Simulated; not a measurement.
# 8 H2O + 1 SH2 in a periodic box: molecular dynamics, part 2 of 3

The plan is to see how the packed molecules move, order and perhaps react. The start is relaxed first. Runs: 300 steps of 0.5 fs under a Langevin thermostat at 250 K; 400 steps of 0.5 fs under a Langevin thermostat at 250 K. The molecules were packed at random to 0.986 g/cm³.

DFT PBE+D3(BJ), plane waves, PAW, scalar-relativistic, no spin polarisation. Earlier steps stand in the parts before.

**4. More of the same log: dynamics from the start**

The log, continued, cut to the lines that bear on the results:

```text
md step    10: t =     5.00 fs  T =   172.8 K  F+E_penalty+E_count = -5731.75576949 eV  E_kin = 0.603187 eV  (7 SCF iters)
[...]
md step    26: t =    13.00 fs  T =   216.0 K  F+E_penalty+E_count = -5731.73927733 eV  E_kin = 0.753702 eV  (5 SCF iters)
[...]
md step    42: t =    21.00 fs  T =   202.9 K  F+E_penalty+E_count = -5731.53329789 eV  E_kin = 0.708017 eV  (5 SCF iters)
[...]
  atom   3  H     -0.00704709    -1.19621329    -0.03336814
  atom   4  O      0.16824139     0.95624419    -0.36789148
  atom   5  H      0.05255976     0.36729547    -0.08365861
  atom   6  H     -0.31573442    -1.43561568     0.45426589
  atom   7  O      0.85852963    -0.63933532     0.91965001
  atom   8  H      0.05469054    -0.03338014    -0.27756063
[...]
--- MD trajectory: 300 steps, t = 0.0 → 150.0 fs ---
  final state: T = 245.5 K   F+E_penalty+E_count = -5731.50572137 eV   E_kin = 0.856900 eV
```

Run time: 6.8 min. Hardware: 1 thread of Arm Neoverse V1, shared host; peak memory 0.35 GiB.

**5. Frames and traces**

One step in 16; energies are changes from step 0; msd is the mean square displacement from the start, the centre of mass held:

| time (fs) | T (K) | potential energy change (meV/atom) | msd H (Å²) | msd O (Å²) | msd S (Å²) |
| --- | --- | --- | --- | --- | --- |
| 0.0 | 241 | 0.0 | 0.000 | 0.000 | 0.000 |
| 8.0 | 193 | 11.2 | 0.010 | 0.002 | 0.001 |
| 16.0 | 185 | 18.2 | 0.035 | 0.005 | 0.002 |
| 24.0 | 190 | 19.3 | 0.065 | 0.010 | 0.004 |
| 32.0 | 173 | 22.3 | 0.083 | 0.019 | 0.009 |
| 40.0 | 212 | 25.0 | 0.102 | 0.026 | 0.020 |
| 48.0 | 217 | 28.3 | 0.122 | 0.035 | 0.021 |
| 56.0 | 277 | 23.7 | 0.124 | 0.048 | 0.025 |
| 64.0 | 270 | 23.8 | 0.132 | 0.065 | 0.026 |
| 72.0 | 246 | 19.4 | 0.144 | 0.081 | 0.029 |
| 80.0 | 199 | 23.7 | 0.153 | 0.103 | 0.027 |
| 88.0 | 219 | 18.5 | 0.145 | 0.125 | 0.019 |
| 96.0 | 186 | 17.7 | 0.145 | 0.138 | 0.014 |
| 104.0 | 185 | 22.7 | 0.152 | 0.146 | 0.010 |
| 112.0 | 205 | 23.6 | 0.169 | 0.151 | 0.008 |
| 120.0 | 260 | 22.6 | 0.189 | 0.160 | 0.006 |
| 128.0 | 290 | 16.0 | 0.222 | 0.161 | 0.008 |
| 136.0 | 270 | 21.2 | 0.269 | 0.153 | 0.008 |
| 144.0 | 286 | 19.5 | 0.308 | 0.151 | 0.009 |
| 150.0 | 246 | 19.0 | 0.313 | 0.150 | 0.009 |

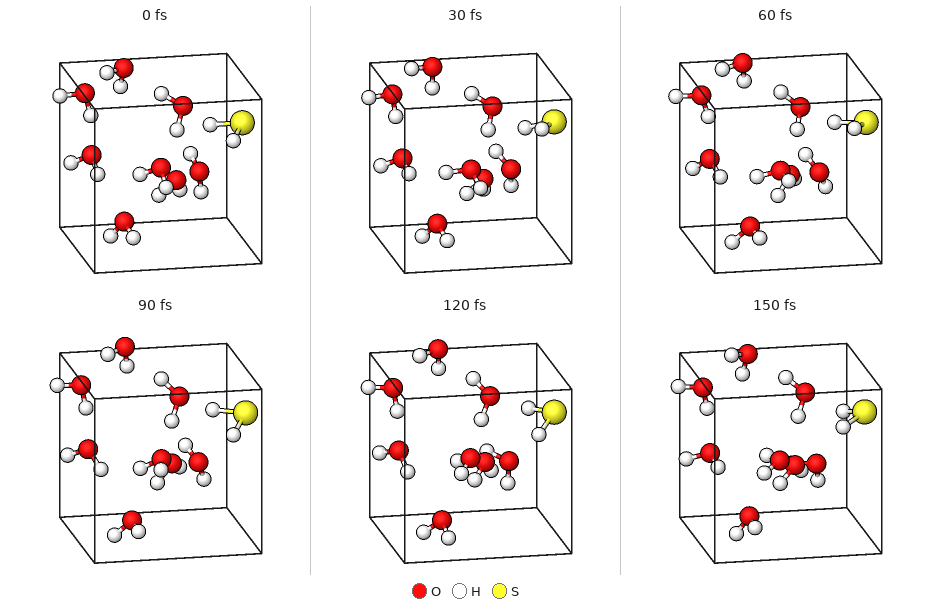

The system at six times, viewed slightly off an axis. Each atom of the cell is drawn once. Atoms are followed across the cell's faces. Sticks are the contacts of the first frame, kept unless stretched by 40 %.

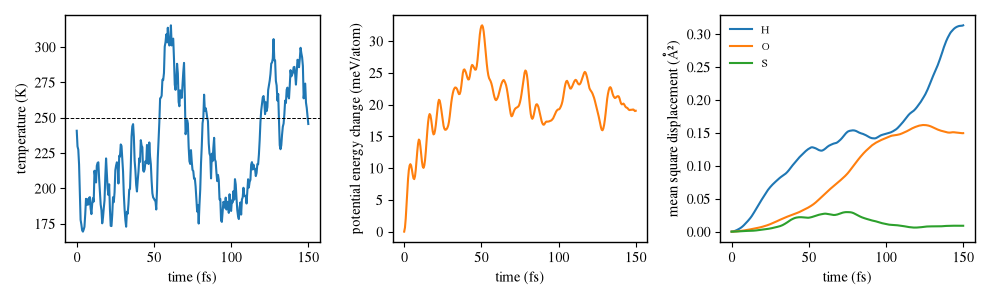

Traces against time; each panel has its own scale. The dashed line is the set temperature.

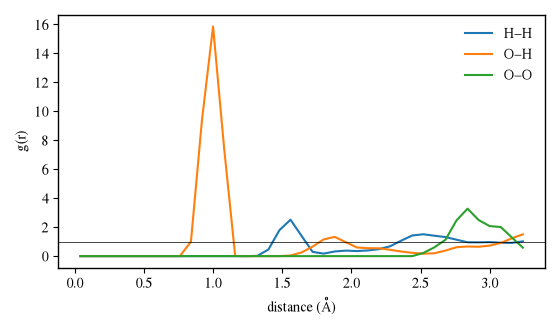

Pair distribution functions over the second half of the run, in bins of 0.08 Å, lightly smoothed, out to 3.3 Å.

First peaks of g(r) (not always the tallest), and, where a minimum follows, the mean number of second-named atoms round a first-named one up to the next minimum:

| pair | peak (Å) | height | minimum (Å) | neighbours |
| --- | --- | --- | --- | --- |
| H–H | 1.56 | 2.5 | 1.80 | 0.9 |
| O–H | 1.00 | 15.9 | 1.24 | 2.0 |
| O–O | 2.84 | 3.3 | - | - |

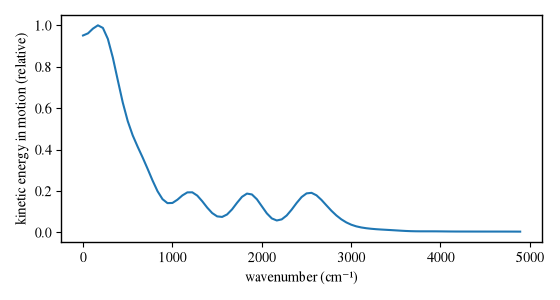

Power spectrum of the mass-weighted velocities; a run of 150 fs resolves no finer than about 440 cm⁻¹.

**6. Positions and forces**

Extended XYZ, with forces in eV/Å:

```xyz
27
Lattice="6.694 0.000 0.000 0.000 6.694 0.000 0.000 0.000 6.694" Properties=species:S:1:pos:R:3:forces:R:3 pbc="T T T" time_fs=37.5 T=220 dE=0.6481
O     2.044    6.998    5.840   -0.101    1.404   -0.240
H     1.834    7.264    4.883    0.385   -0.776    0.926
H     2.142    6.035    5.884   -0.168   -0.490   -0.650
O     6.533    5.535    1.883   -0.017    0.274   -1.369
H     5.986    5.659    1.056    0.621   -0.010    0.693
H     5.931    5.063    2.457   -0.498   -0.310    0.649
O     6.705    2.332    6.304   -0.366    0.571    0.172
H     6.282    2.409    5.424   -0.124    0.270   -0.262
H     6.899    1.391    6.364    0.647   -0.502    0.142
O     2.719    3.783    2.446   -0.848    0.991    0.376
H     1.950    3.958    1.859    0.572   -0.170    0.176
H     3.281    3.128    1.994   -0.024   -0.527   -0.403
O     5.682    2.703    3.641    0.610    0.935   -0.015
H     6.540    2.962    3.221   -0.578   -0.567    0.332
H     5.636    1.746    3.544    0.029   -0.523   -0.318
O     3.842    1.764    0.997   -1.143   -0.752    0.163
H     4.663    1.992    0.565    0.912    0.111   -0.479
H     3.332    1.185    0.361    0.229    0.551    0.147
O     1.795    4.379    5.072    0.219   -0.821   -1.298
H     1.473    3.576    5.568    0.319    0.441   -0.789
H     2.126    4.129    4.109   -0.570    0.024    2.014
O     1.508    0.819    3.061    0.365    0.344    0.281
H     0.984    0.116    2.615    0.300   -0.033   -0.169
H     2.387    0.932    2.626   -0.777   -0.250    0.032
S     5.256    6.172    5.309    0.256   -1.118   -0.067
H     6.352    5.331    5.392   -0.223    0.504   -0.220
H     4.509    5.089    4.927   -0.027    0.428    0.176
27
Lattice="6.694 0.000 0.000 0.000 6.694 0.000 0.000 0.000 6.694" Properties=species:S:1:pos:R:3:forces:R:3 pbc="T T T" time_fs=75.0 T=213 dE=0.5499
O     2.007    6.971    5.843    0.210    0.129   -0.955
H     1.959    7.188    4.871   -0.066    0.324    0.358
H     2.024    5.993    5.704   -0.083   -0.128    0.575
O     6.553    5.434    1.763    0.978    0.445   -0.178
H     6.109    5.857    1.003   -0.162   -0.249   -0.072
H     5.880    5.051    2.326   -0.629   -0.288    0.261
O     6.597    2.404    6.561    0.037    0.363    0.180
H     6.267    2.594    5.657   -0.048   -0.222   -0.018
H     7.276    1.718    6.458    0.009   -0.477   -0.177
O     2.592    3.757    2.579   -1.221    0.231   -0.405
H     1.689    4.072    2.293    0.889   -0.074    0.133
H     2.805    3.071    1.905    0.440    0.041    0.030
O     5.878    2.693    3.708    0.356   -0.277   -0.030
H     6.858    2.636    3.656   -0.333    0.005   -0.162
H     5.611    1.819    3.352   -0.011    0.331    0.221
O     3.716    1.940    0.764   -0.961   -0.717   -0.822
H     4.681    1.965    0.719    0.534    0.138   -0.187
H     3.418    1.397   -0.037    0.184    0.429    1.168
O     1.613    4.301    5.012    0.653   -0.576   -0.346
H     1.534    3.587    5.676   -0.192    0.320   -0.001
H     2.197    3.920    4.279   -0.529    0.446    0.401
O     1.506    0.667    3.082    0.274    0.650    0.229
H     0.956    0.035    2.601   -0.702   -0.804   -0.197
H     2.112    0.972    2.392    0.404    0.168    0.020
S     5.273    6.224    5.276    0.691   -1.525   -0.276
H     6.443    5.458    5.006   -1.105    0.684    0.262
H     4.494    5.081    5.235    0.381    0.634   -0.011
27
Lattice="6.694 0.000 0.000 0.000 6.694 0.000 0.000 0.000 6.694" Properties=species:S:1:pos:R:3:forces:R:3 pbc="T T T" time_fs=112.5 T=206 dE=0.6306
O     2.009    7.060    5.733   -0.217   -0.492   -0.350
H     1.962    7.106    4.735    0.166    0.545    0.410
H     1.887    6.083    5.802    0.139    0.034    0.176
O     6.568    5.410    1.835    1.042    0.796   -0.905
H     6.354    5.496    0.875   -0.131   -0.028    0.434
H     5.907    4.835    2.206   -0.586   -0.722    0.376
O     6.645    2.582    6.633   -0.210   -0.245   -0.646
H     6.273    2.690    5.718   -0.052   -0.133    0.173
H     7.067    1.698    6.541    0.134    0.261    0.103
O     2.430    3.932    2.601    0.115    0.278   -0.597
H     1.813    4.474    2.024    0.779   -1.050    0.530
H     3.054    3.388    2.062   -0.813    0.387   -0.324
O     6.050    2.632    3.841    0.276   -0.024   -0.095
H     6.839    2.109    3.537   -0.499    0.175   -0.041
H     5.271    2.181    3.479    0.167   -0.192    0.000
O     3.628    1.997    0.651   -1.924   -0.499    0.777
H     4.478    2.071    0.256    1.641    0.044   -0.571
H     3.112    1.343    0.099    0.293    0.460    0.017
O     1.568    4.334    5.006   -0.405    1.361    1.240
H     1.057    3.769    5.605    0.181   -0.511    0.117
H     1.955    3.849    4.274    0.240   -0.443   -0.906
O     1.564    0.692    3.055   -0.447   -0.097   -0.467
H     0.939    0.003    2.709    0.149    0.132    0.054
H     2.149    0.887    2.295   -0.011    0.108    0.338
S     5.300    6.144    5.300    0.608   -1.193   -0.700
H     6.268    5.352    4.596   -0.935    0.738    0.882
H     4.357    5.152    5.242    0.301    0.312   -0.025
27
Lattice="6.694 0.000 0.000 0.000 6.694 0.000 0.000 0.000 6.694" Properties=species:S:1:pos:R:3:forces:R:3 pbc="T T T" time_fs=150.0 T=246 dE=0.5138
O     1.942    7.053    5.707    0.154    1.864    0.111
H     1.693    7.275    4.782    0.229   -0.037   -0.033
H     1.759    6.110    5.750   -0.007   -1.196   -0.033
O     6.700    5.312    1.773    0.168    0.956   -0.368
H     6.193    5.474    0.951    0.053    0.367   -0.084
H     6.643    4.369    1.841   -0.316   -1.436    0.454
O     6.815    2.540    6.440    0.859   -0.639    0.920
H     6.460    2.398    5.536    0.055   -0.033   -0.278
H     7.434    1.765    6.611   -0.855    0.726   -0.472
O     2.585    3.916    2.517   -0.866    0.857    0.360
H     1.798    4.320    2.060    1.040   -0.458    0.122
H     2.960    3.245    1.918   -0.181   -0.223   -0.473
O     6.158    2.560    3.783   -0.119   -0.403   -0.143
H     6.753    1.818    3.478   -0.437    0.426   -0.063
H     5.235    2.232    3.752    0.527   -0.090   -0.172
O     3.463    1.905    0.795   -0.211   -0.108   -0.047
H     4.404    1.933    0.593    0.593    0.059   -0.037
H     3.065    1.470    0.000   -0.206   -0.209    0.289
O     1.469    4.558    5.126    0.336    0.719   -0.628
H     1.199    3.836    5.702   -0.374   -1.008    0.389
H     1.814    4.203    4.277    0.062   -0.179    0.174
O     1.511    0.740    2.894   -0.849   -0.490    0.490
H     1.113   -0.130    2.594    0.608    0.778   -0.112
H     2.417    0.869    2.562   -0.182   -0.246   -0.423
S     5.288    6.139    5.310    1.371   -0.065    0.239
H     6.193    5.093    5.011   -0.840    0.784    0.039
H     4.156    5.524    5.053   -0.613   -0.714   -0.223
```

On run 1: Against a set 250 K the second half averages 233 K with a spread of 37 K (in equilibrium 27 atoms would scatter by about 39 K, over a far longer run). Over the second half H atoms stand 0.4 Å (root mean square) from where they began, and the farthest move is 1.3 Å.

**7. Run 2**

400 steps of 0.5 fs under a Langevin thermostat at 250 K, starting from the last frame of an earlier run, with new velocities. H is given a mass of 2.014 u.

input.yaml

```yaml
accuracy: low
crystal:
  lattice:
    - [6.69433, 0.0, 0.0]
    - [0.0, 6.69433, 0.0]
    - [0.0, 0.0, 6.69433]
  atoms:
    - { symbol: O, position: [0.29007769, 1.05363973, 0.8525397] }
    - { symbol: H, position: [0.25291381, 1.08673, 0.71428457] }
    - { symbol: H, position: [0.26271881, 0.91277381, 0.85897758] }
    - { symbol: O, position: [1.00082836, 0.79357502, 0.26486165] }
    - { symbol: H, position: [0.92515402, 0.81772539, 0.14199182] }
    - { symbol: H, position: [0.99235494, 0.65265988, 0.27507563] }
    - { symbol: O, position: [1.01806682, 0.37942702, 0.96197586] }
    - { symbol: H, position: [0.96493694, 0.3581448, 0.82694716] }
    - { symbol: H, position: [1.11055066, 0.26366632, 0.98747689] }
    - { symbol: O, position: [0.38609715, 0.58502334, 0.37593667] }
    - { symbol: H, position: [0.268656, 0.64528364, 0.30773626] }
    - { symbol: H, position: [0.44213593, 0.48476564, 0.28652754] }
    - { symbol: O, position: [0.91985364, 0.38238311, 0.5650388] }
    - { symbol: H, position: [1.00873285, 0.27151784, 0.51961087] }
    - { symbol: H, position: [0.78207147, 0.33345703, 0.56040882] }
    - { symbol: O, position: [0.51729226, 0.28454774, 0.11878399] }
    - { symbol: H, position: [0.65781312, 0.28877337, 0.08852355] }
    - { symbol: H, position: [0.45785383, 0.21955012, 6.305e-05] }
    - { symbol: O, position: [0.21942704, 0.68088431, 0.76571115] }
    - { symbol: H, position: [0.17905728, 0.57306444, 0.85180324] }
    - { symbol: H, position: [0.27097813, 0.62789182, 0.63886568] }
    - { symbol: O, position: [0.22577068, 0.11054034, 0.43235895] }
    - { symbol: H, position: [0.166308, -0.01947226, 0.38746011] }
    - { symbol: H, position: [0.36097488, 0.12976611, 0.38266659] }
    - { symbol: S, position: [0.78985623, 0.91701289, 0.79327284] }
    - { symbol: H, position: [0.92505159, 0.76072961, 0.74857176] }
    - { symbol: H, position: [0.62075136, 0.82520995, 0.75488345] }
basis:
  ecutwfc: 420.0
kpoints:
  mp_grid: { grid: [1, 1, 1] }
hamiltonian:
  xc: pbe
  dispersion: d3bj
scf:
  occupations: { method: fermi_dirac, width: 0.02 }
  lower_state_search: "off"
md:
  timestep: 0.5
  n_steps: 400
  ensemble: nvt_langevin
  temperature: 250.0
  initial_velocities: maxwell_boltzmann
  seed: 313867
  friction: 0.05
  masses: [{ species: H, mass: 2.014 }]
```

Run with:

```bash
$ dft run input.yaml --threads 1 --pin off --max-ram 3072MiB --backend cpu --events-out ev --progress --plain --runs-dir out
```

Standard output, cut to the lines that bear on the results:

```text
Warning: md: disabling space-group detection — thermal motion breaks the input geometry's symmetry, so no spatial operation reduces the k-mesh or symmetrises the density; time reversal is kept, so that k and −k are solved as one point where they differ and the mesh holds both, and exact [...]
Warning: RAYON_NUM_THREADS=1 ignored (pool sized by the plan → 1); use --threads N
[...]
[... 3 set-up lines as earlier in the session ...]
[...]
Bands: 63, of which v1, the nominal top of the filled ones, is band 36 counted from 1 (35 counted from 0)
[... 1 set-up line as earlier in the session ...]
k-points: 1
[...]
SCF iter   1: F=—  HF=-5731.525285 eV  |F-HF|=—  |Δ(HF+E_count)|=         —  Δρ=3.03e-3  dr2=3.38e-2  ethr=1.77e-3  ⟨swp⟩=6.0  Hψ=295  notcnv=0  defer=7
[...]
md step     0: t =     0.00 fs  T =   240.7 K  F+E_penalty+E_count = -5731.50572141 eV  E_kin = 0.840190 eV  (8 SCF iters)
[...]
md step     6: t =     3.00 fs  T =   249.3 K  F+E_penalty+E_count = -5731.38122913 eV  E_kin = 0.869925 eV  (6 SCF iters)
md step     7: t =     3.50 fs  T =   256.0 K  F+E_penalty+E_count = -5731.37202233 eV  E_kin = 0.893617 eV  (6 SCF iters)
```

**8. The output, continued: dynamics from the last frame of the run before**

The log, continued, cut to the lines that bear on the results:

```text
md step     8: t =     4.00 fs  T =   264.2 K  F+E_penalty+E_count = -5731.36510239 eV  E_kin = 0.922007 eV  (6 SCF iters)
[...]
md step    25: t =    12.50 fs  T =   245.1 K  F+E_penalty+E_count = -5731.40558277 eV  E_kin = 0.855545 eV  (6 SCF iters)
[...]
md step    42: t =    21.00 fs  T =   214.7 K  F+E_penalty+E_count = -5731.42627810 eV  E_kin = 0.749449 eV  (6 SCF iters)
[...]
  atom   3  H      0.39365600     0.94946866     0.40114851
  atom   4  O      0.13384001     0.25947695     0.54322443
  atom   5  H     -0.23540408    -0.07897710    -0.22107887
  atom   6  H     -0.00408921    -0.12306250    -0.21881442
  atom   7  O      1.07448209    -0.79276616    -0.29280282
  atom   8  H      0.07411613    -0.67335325    -0.32670711
[...]
--- MD trajectory: 400 steps, t = 0.0 → 200.0 fs ---
  final state: T = 279.1 K   F+E_penalty+E_count = -5731.28937110 eV   E_kin = 0.973932 eV
```

Run time: 9.8 min. Hardware: 1 thread of Arm Neoverse V1, shared host; peak memory 0.35 GiB.

(Part 2 of 3 ends here.)
